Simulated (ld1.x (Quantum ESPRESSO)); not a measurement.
**Pseudopotential generation for zirconium: PAW, LDA (PW92)**

Aim: build the potential from the settings below, then test how well it stands in for the atom: other configurations, scattering, ghost states and the plane-wave cutoff that it needs.

Program: ld1.x (Quantum ESPRESSO) 7.5. Reference atom: LDA (PW92), scalar-relativistic, spherical and spin-unpolarised. All values are calculated.

### Step 1. The atom and the settings

The settings as typed:

| Property | Result |
| --- | --- |
| element | zirconium (Zr, Z = 40) |
| type | PAW |
| frozen core | [Ar] 3d10 |
| valence charge | 12 |
| reference configuration | 4s2 4p6 4d2 5s1.75 5p0.25 |
| partial waves | 4s (bound): rcut 1.70, rcutus 2.00 bohr; 5s (bound): rcut 1.70, rcutus 2.00 bohr; 4p (bound): rcut 1.80, rcutus 2.05 bohr; 5p (bound): rcut 1.80, rcutus 2.05 bohr; 4d (bound): rcut 2.00, rcutus 2.50 bohr; 4d channel at 4.35 Ry: rcut 2.00, rcutus 2.50 bohr |
| local potential | all-electron potential smoothed inside 2.20 bohr (lloc = -1) |
| core correction | not asked for |
| augmentation charge | BESSEL, radius 1.85 bohr |

The nodes and maxima of the atom's own shells, from an earlier all-electron run, set the scale for the radii.

All-electron outer shells of the reference configuration (LDA (PW92), scalar-relativistic, ld1.x):

```csv
shell,level (eV),outermost node (bohr),outermost maximum (bohr)
3p,-317.56,0.18,0.40
3d,-175.26,–,0.35
4s,-54.84,0.55,1.08
4p,-32.82,0.56,1.17
5s,-4.79,1.47,3.11
4d,-4.01,0.58,1.61
5p,-1.71,1.70,4.10
```

### Step 2. The generation run

Zr.in

```
 &input
   title='Zr', zed=40., rel=1, dft='PW', iswitch=3,
   config='[Kr] 4d2 5s1.75 5p0.25',
   nld=3, rlderiv=2.70, eminld=-6.0, emaxld=5.0, deld=0.02
 /
 &inputp
   pseudotype=3, lpaw=.true., tm=.true., lloc=-1, rcloc=2.20,
   nlcc=.false.,
   which_augfun='BESSEL', rmatch_augfun=1.85,
   file_pseudopw='Zr.UPF', file_wfcaegen='ae.wfc', file_wfcncgen='nc.wfc', file_beta='beta', file_chi='chi', file_wfcusgen='us.wfc'
 /
6
4S  1  0   2.00   0.00  1.70  2.00  0.0
5S  2  0   1.75   0.00  1.70  2.00  0.0
4P  2  1   6.00   0.00  1.80  2.05  0.0
5P  3  1   0.25   0.00  1.80  2.05  0.0
4D  3  2   2.00   0.00  2.00  2.50  0.0
4D  3  2   0.00   4.35  2.00  2.50  0.0
 &test
   configts(1)='4s2 4p6 4d2 5s1.75 5p0.25'
 /
```

Command:

```bash
$ ld1.x < Zr.in > Zr.out
```

The output, Zr.out (without the banner and most projector matrices):

```text
     Program LD1 v.7.5
     --------------------------- All-electron run ----------------------------

     Zr
     scalar relativistic calculation

     atomic number is 40.00
     dft =PW   lsd =0 sic =0 latt =0  beta=0.20 tr2=1.0E-14
     Exchange-correlation= PW
                           (   1   4   0   0   0   0   0)
     mesh =1225 r(mesh) = 100.59681 a.u. xmin = -7.00 dx = 0.01250
     1 Ry =  13.60569312 eV, c = 137.03599908

     n l     nl                  e(Ry)          e(Ha)          e(eV)
     1 0     1S 1( 2.00)     -1308.2341      -654.1171    -17799.4321
     2 0     2S 1( 2.00)      -181.3291       -90.6646     -2467.1088
     2 1     2P 1( 6.00)      -161.8339       -80.9169     -2201.8624
     3 0     3S 1( 2.00)       -29.6900       -14.8450      -403.9531
     3 1     3P 1( 6.00)       -23.3399       -11.6699      -317.5552
     4 0     4S 1( 2.00)        -4.0306        -2.0153       -54.8389
     4 1     4P 1( 6.00)        -2.4125        -1.2063       -32.8243
     3 2     3D 1(10.00)       -12.8815        -6.4407      -175.2614
     4 2     4D 1( 2.00)        -0.2949        -0.1474        -4.0121
     5 0     5S 1( 1.75)        -0.3518        -0.1759        -4.7867
     5 1     5P 1( 0.25)        -0.1258        -0.0629        -1.7118

     final scf error:  4.3E-15 reached in  39 iterations

     Etot =   -7189.138688 Ry,   -3594.569344 Ha,  -97813.214807 eV

     Ekin =    7389.762425 Ry,    3694.881213 Ha,  100542.839812 eV
     Encl =  -17317.634419 Ry,   -8658.817210 Ha, -235618.419521 eV
     Eh   =    2958.527635 Ry,    1479.263817 Ha,   40252.819094 eV
     Exc  =    -219.794329 Ry,    -109.897165 Ha,   -2990.454192 eV

     normalization and overlap integrals

     s(1S/1S) =  1.000000  <r> =   0.0371  <r2> =    0.0019  r(max) =   0.0241
     s(2S/2S) =  1.000000  <r> =   0.1628  <r2> =    0.0312  r(max) =   0.1368
     s(2P/2P) =  1.000000  <r> =   0.1418  <r2> =    0.0246  r(max) =   0.1093
     s(3S/3S) =  1.000000  <r> =   0.4594  <r2> =    0.2420  r(max) =   0.4111
     s(3P/3P) =  1.000000  <r> =   0.4628  <r2> =    0.2497  r(max) =   0.4010
     s(4S/4S) =  1.000000  <r> =   1.2116  <r2> =    1.6670  r(max) =   1.0764
     s(4P/4P) =  1.000000  <r> =   1.3685  <r2> =    2.1535  r(max) =   1.1748
     s(3D/3D) =  1.000000  <r> =   0.4528  <r2> =    0.2482  r(max) =   0.3451
     s(4D/4D) =  1.000000  <r> =   2.2783  <r2> =    6.4839  r(max) =   1.6058
     s(5S/5S) =  1.000000  <r> =   3.6773  <r2> =   15.4505  r(max) =   3.1147
     s(5P/5P) =  1.000000  <r> =   5.0504  <r2> =   29.5982  r(max) =   4.1005

     ------------------------ End of All-electron run ------------------------

     --------------------- Generating PAW atomic setup --------------------

      Generating local potential from pseudized AE potential:
      Matching radius rcloc =   2.2000

      Local pseudo, rcloc= 2.195 Estimated cut-off energy=     5.14 Ry

      Computing core charge for PAW:

       r > 0.80 : true rho core
       r < 0.80 : rho core = a sin(br)/r    a=  20.71  b=   3.40

      Integrated core pseudo-charge :   6.20
      Wfc-us  4S rcutus= 1.986  Estimated cut-off energy=    13.94 Ry
      Wfc-us  5S rcutus= 1.986  Estimated cut-off energy=    28.31 Ry
      Wfc-us  4P rcutus= 2.036  Estimated cut-off energy=    20.25 Ry
      Wfc-us  5P rcutus= 2.036  Estimated cut-off energy=    36.79 Ry
      Wfc-us  4D rcutus= 2.487  Estimated cut-off energy=    18.58 Ry
      Wfc-us  4D rcutus= 2.487  Estimated cut-off energy=    19.31 Ry

     Required augmentation: BESSEL   radius:    1.850000
     Suggested rho cutoff for augmentation:  28.52 Ry

     Estimated PAW energy = -298.630335 Ryd

     The PAW screened D coefficients
     2.40882     1.61970     0.00000     0.00000     0.00000     0.00000
     1.61970     0.67249     0.00000     0.00000     0.00000     0.00000
     0.00000     0.00000    -0.74163     0.00798     0.00000     0.00000
     0.00000     0.00000     0.00798    -0.05889     0.00000     0.00000
     0.00000     0.00000     0.00000     0.00000    -0.29321     0.03206
     0.00000     0.00000     0.00000     0.00000     0.03206     0.64473

     The PAW descreened D coefficients (US)
     0.70261     0.16069     0.00000     0.00000     0.00000     0.00000
     0.16069    -0.20563     0.00000     0.00000     0.00000     0.00000
     0.00000     0.00000     0.04558    -0.33462     0.00000     0.00000
     0.00000     0.00000    -0.33462    -0.32064     0.00000     0.00000
     0.00000     0.00000     0.00000     0.00000     0.93285     1.53958
     0.00000     0.00000     0.00000     0.00000     1.53958     1.41170

     ------------------- End of pseudopotential generation -------------------

     [... the all-electron block is printed once more ...]


     Computing logarithmic derivative in   2.69767
     Computing logarithmic derivative in   2.69767
     Computing the partial wave expansion
     R is outside the sphere for l=    0 j= 0.00
     R is outside the sphere for l=    0 j= 0.00
     R is outside the sphere for l=    1 j= 0.00
     R is outside the sphere for l=    1 j= 0.00
     R is outside the sphere for l=    2 j= 0.00
     R is outside the sphere for l=    2 j= 0.00

     ---------------------- Testing the pseudopotential ----------------------

     Zr
     scalar relativistic calculation

     atomic number is 40.00   valence charge is 12.00
     dft = SLA  PW   NOGX NOGC   lsd =0 sic =0 latt =0  beta=0.20 tr2=1.0E-14
     mesh =1225 r(mesh) = 100.59681 xmin = -7.00 dx = 0.01250

     n l     nl             e AE (Ry)        e PS (Ry)    De AE-PS (Ry)
     1 0     4S   1( 2.00)       -4.03058       -4.03055       -0.00004
     2 1     4P   1( 6.00)       -2.41254       -2.41251       -0.00003
     3 2     4D   1( 2.00)       -0.29488       -0.29487       -0.00001
     2 0     5S   1( 1.75)       -0.35182       -0.35181       -0.00000
     3 1     5P   1( 0.25)       -0.12582       -0.12581       -0.00000

     eps = 1.1E-15  iter =  6

     Etot =   -7189.138688 Ry,   -3594.569344 Ha,  -97813.214807 eV
     Etotps =  -298.630331 Ry,    -149.315166 Ha,   -4063.072645 eV

     Ekin =     138.407496 Ry,      69.203748 Ha,    1883.129912 eV
     Encl =    -290.957009 Ry,    -145.478505 Ha,   -3958.671783 eV
     Ehrt =      73.713657 Ry,      36.856828 Ha,    1002.925395 eV
     Ecxc =    -219.794474 Ry,    -109.897237 Ha,   -2990.456170 eV

     ---------------------- End of pseudopotential test ----------------------
```

It took 5.6 s on 1 thread of AMD EPYC 9R14, shared host. (Generation and the later configuration tests together.)

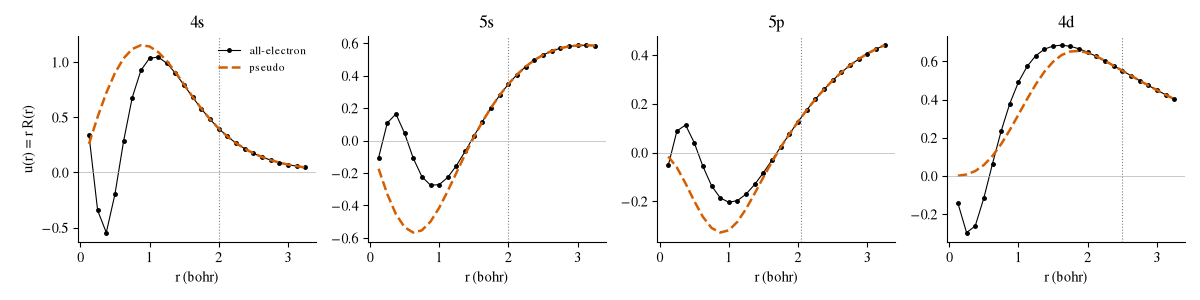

All-electron and pseudo partial waves (4s, 5s, 5p, 4d), with the matching radii dotted. The curves join 26 sampled radii, too few to resolve the innermost nodes.

[end of part 1 of 2]
